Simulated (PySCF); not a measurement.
**What a change does: NMR shielding calculation on C3H7NO2**

System: C3H7NO2, SMILES CC(C)[N+](=O)[O-].
Method of the first run: GIAO wB97X-D/pcSseg-2 NMR shielding, non-relativistic, gas phase (PySCF 2.14.0).

The geometry comes from this level: PBE0-D3(BJ)/def2-TZVP. Text and figures count atoms from 1; the logs count them from 0 in places.

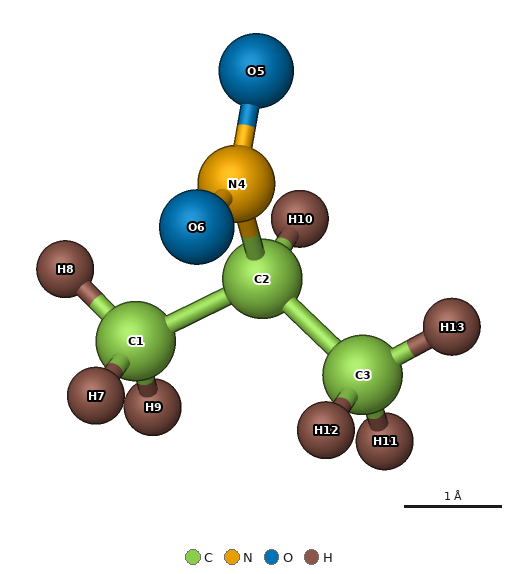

Figure 1. The input geometry (ball-and-stick view, seen at a tilt; atoms are numbered from 1 in the order of the input). Bond lengths as drawn: C–C 1.51 Å, C–H 1.09 Å, C–N 1.51 Å and N–O 1.21 Å.

**Input file, the first run**
```
{"job": {"kind": "nmr", "xc": "wB97X-D", "basis": "pcSseg-2", "pop": false}, "charge": 0, "multiplicity": 1}
C     -1.061975    -0.900419    -0.120479
C     -0.095562     0.246589    -0.329283
C      1.355463    -0.183188    -0.310269
N     -0.315512     1.259503     0.769204
O     -0.716717     2.353694     0.444547
O     -0.079684     0.906026     1.901977
H     -0.857874    -1.402779     0.825796
H     -2.097000    -0.554624    -0.122544
H     -0.940422    -1.620285    -0.931615
H     -0.331932     0.797459    -1.238828
H      1.529010    -0.883852    -1.128744
H      1.594373    -0.678277     0.631512
H      2.025080     0.668489    -0.441639
```

The first line tells a small driver script what to run in PySCF; the rest is the geometry in Å.

Command:
```bash
OMP_NUM_THREADS=1 python <driver script> task.json out
```

Hardware: 1 CPU thread, shared host.

**Output (the first run)**
```
coarse grid: 10832 points
cycle   1  E = -323.4087456101  dE =  1.207e+00  |g| = 1.223e+00  |ddm| = 2.393e+00
cycle   2  E = -323.1529129300  dE =  2.558e-01  |g| = 1.841e+00  |ddm| = 1.484e+00
cycle   3  E = -323.6735060366  dE = -5.206e-01  |g| = 7.170e-02  |ddm| = 8.820e-01
cycle   4  E = -323.6743399725  dE = -8.339e-04  |g| = 3.268e-02  |ddm| = 5.994e-02
cycle   5  E = -323.6745543551  dE = -2.144e-04  |g| = 1.099e-02  |ddm| = 2.780e-02
cycle   6  E = -323.6745717530  dE = -1.740e-05  |g| = 7.299e-03  |ddm| = 8.996e-03
cycle   7  E = -323.6745815034  dE = -9.750e-06  |g| = 1.735e-03  |ddm| = 4.365e-03
final grid: 104640 points
cycle   8  E = -323.6720466289  dE = -2.481e-04  |g| = 7.520e-03  |ddm| = 5.620e-02
cycle   9  E = -323.6720457917  dE =  8.371e-07  |g| = 8.670e-03  |ddm| = 1.069e-02
cycle  10  E = -323.6720592192  dE = -1.343e-05  |g| = 1.911e-03  |ddm| = 5.239e-03
cycle  11  E = -323.6720597321  dE = -5.130e-07  |g| = 8.895e-04  |ddm| = 1.382e-03
cycle  12  E = -323.6720598617  dE = -1.296e-07  |g| = 3.892e-04  |ddm| = 6.113e-04
cycle  13  E = -323.6720598873  dE = -2.556e-08  |g| = 4.875e-05  |ddm| = 2.367e-04
cycle  14  E = -323.6720598886  dE = -1.306e-09  |g| = 2.546e-05  |ddm| = 1.040e-04
cycle  15  E = -323.6720598890  dE = -3.828e-10  |g| = 7.294e-06  |ddm| = 4.002e-05
converged SCF energy = -323.6720598890

GIAO shielding tensors (ppm)
atom      isotropic    diamagn.    paramagn.     s11        s22        s33       span
  0 C      162.812     242.760     -79.948    148.290    154.015    186.130     37.839
  1 C      100.847     245.763    -144.917     68.938     71.435    162.168     93.231
  2 C      163.172     242.752     -79.581    148.548    155.115    185.852     37.304
  3 N     -182.514     308.904    -491.418   -303.639   -293.933     50.032    353.671
  4 O     -348.776     392.740    -741.516   -732.067   -435.993    121.732    853.799
  5 O     -309.312     395.050    -704.362   -676.236   -449.844    198.144    874.380
  6 H       29.906      30.531      -0.624     26.454     28.843     34.422      7.968
  7 H       30.124      29.321       0.803     26.065     27.916     36.392     10.327
  8 H       30.595      30.168       0.427     27.029     28.505     36.250      9.221
  9 H       27.073      31.766      -4.693     25.355     25.787     30.078      4.723
 10 H       30.622      30.175       0.446     27.039     28.527     36.299      9.260
 11 H       29.843      30.522      -0.679     26.442     28.699     34.389      7.947
 12 H       30.161      29.344       0.817     26.128     27.883     36.471     10.342
```

The second run used a changed input.

**The two runs side by side**

| quantity | the first run | the second run |
| --- | --- | --- |
| outcome | converged | converged |
| total energy (hartree) | −323.672060 | −323.679373 |
| HOMO (eV) | −10.51 | −10.66 |
| LUMO (eV) | 0.20 | 0.06 |
| dipole moment (D) | 3.95 | 4.63 |
| shielding of C2 (ppm) | 100.8 | 98.6 |
| shielding of N4 (ppm) | −182.5 | −191.5 |
| shielding of O5 (ppm) | −348.8 | −329.6 |
| shielding of O6 (ppm) | −309.3 | −297.4 |
| shielding of H9 (ppm) | 30.6 | 30.3 |
| shielding of H10 (ppm) | 27.1 | 26.8 |
| shielding of H11 (ppm) | 30.6 | 30.4 |
| SCF iterations | 15 | 15 |
| basis functions | 314 | 314 |
| wall time (shared host) | 60 s | 60 s |

Which change of the input explains these differences?

The change (lines with − go, lines with + come):
```diff
+"solvent": "chloroform"
```

The total energy of the second run is 4.6 kcal/mol lower: the change of the electrostatic solvation energy at this fixed geometry, without cavity or dispersion terms. The HOMO goes from −10.51 to −10.66 eV. The LUMO goes from 0.20 to 0.06 eV. The dipole moment goes from 3.95 to 4.63 D. Of all shieldings, the largest change is that of O5, by +19.2 ppm. The reaction field of the continuum polarises the molecule further, so the dipole moment is larger in solution. The number of SCF iterations is the same.

**Output (the second run)**
```
coarse grid: 10832 points
cycle   1  E = -323.4249151337  dE =  1.191e+00  |g| = 1.205e+00  |ddm| = 2.391e+00
cycle   2  E = -323.1962185241  dE =  2.287e-01  |g| = 1.778e+00  |ddm| = 1.285e+00
cycle   3  E = -323.6809702347  dE = -4.848e-01  |g| = 6.697e-02  |ddm| = 7.708e-01
cycle   4  E = -323.6817105387  dE = -7.403e-04  |g| = 2.870e-02  |ddm| = 5.170e-02
cycle   5  E = -323.6818833411  dE = -1.728e-04  |g| = 6.836e-03  |ddm| = 2.536e-02
cycle   6  E = -323.6818965947  dE = -1.325e-05  |g| = 1.907e-03  |ddm| = 6.168e-03
cycle   7  E = -323.6818976479  dE = -1.053e-06  |g| = 1.328e-03  |ddm| = 2.688e-03
final grid: 104640 points
cycle   8  E = -323.6793622356  dE = -2.464e-04  |g| = 6.698e-03  |ddm| = 5.572e-02
cycle   9  E = -323.6793637474  dE = -1.512e-06  |g| = 6.862e-03  |ddm| = 9.380e-03
cycle  10  E = -323.6793720874  dE = -8.340e-06  |g| = 1.620e-03  |ddm| = 4.055e-03
cycle  11  E = -323.6793724521  dE = -3.646e-07  |g| = 7.000e-04  |ddm| = 1.084e-03
cycle  12  E = -323.6793725378  dE = -8.570e-08  |g| = 2.931e-04  |ddm| = 5.158e-04
cycle  13  E = -323.6793725523  dE = -1.457e-08  |g| = 4.208e-05  |ddm| = 1.680e-04
cycle  14  E = -323.6793725535  dE = -1.132e-09  |g| = 2.141e-05  |ddm| = 9.601e-05
cycle  15  E = -323.6793725538  dE = -2.871e-10  |g| = 6.929e-06  |ddm| = 3.500e-05
converged SCF energy = -323.6793725538

GIAO shielding tensors (ppm)
atom      isotropic    diamagn.    paramagn.     s11        s22        s33       span
  0 C      162.797     242.937     -80.140    147.697    154.014    186.681     38.984
  1 C       98.554     245.926    -147.372     64.519     68.579    162.565     98.046
  2 C      163.213     242.931     -79.718    147.991    155.204    186.444     38.452
  3 N     -191.547     309.015    -500.562   -329.407   -298.063     52.829    382.237
  4 O     -329.609     393.476    -723.084   -698.584   -417.471    127.229    825.813
  5 O     -297.404     395.447    -692.851   -655.627   -436.739    200.153    855.780
  6 H       29.936      30.607      -0.671     26.472     28.885     34.450      7.978
  7 H       30.040      29.207       0.833     25.946     27.845     36.330     10.384
  8 H       30.347      29.850       0.497     26.732     28.190     36.119      9.387
  9 H       26.844      31.651      -4.807     25.246     25.556     29.728      4.482
 10 H       30.375      29.854       0.521     26.741     28.212     36.173      9.432
 11 H       29.881      30.615      -0.734     26.470     28.753     34.420      7.950
 12 H       30.073      29.234       0.839     26.005     27.806     36.407     10.403
```

Hardware for the timed runs behind this: one thread of Intel Xeon Platinum 8488C. The machines were shared with other jobs.
